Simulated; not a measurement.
# Where Li sits on Co(0001)

Li atoms on one face of a Co(0001) slab of four planes, one for every nine atoms of the outermost plane. The atoms were relaxed with PBE. Deeper planes are drawn paler.

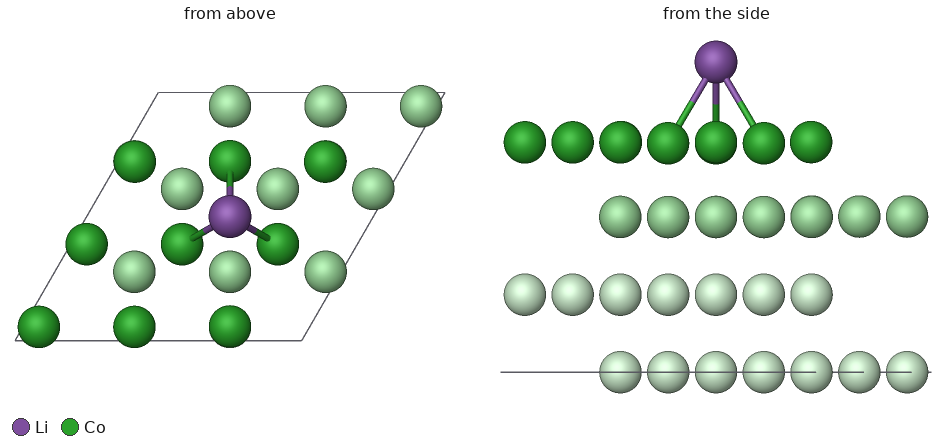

Each Li sits in a hollow between three atoms, 2.12 Å above the outermost plane of Co, with Li–Co distances of 2.58 Å. No atom of the second plane lies below it, which makes it the fcc hollow. Whether another site would be lower in energy isn't told by this run.

Measured cost: 17 min on 4 threads of Arm Neoverse V1, shared host (relaxation of atoms, PBE, spin-polarised, LiCo36, 37 atoms, k-mesh 4×4×1, cutoff 420 eV).
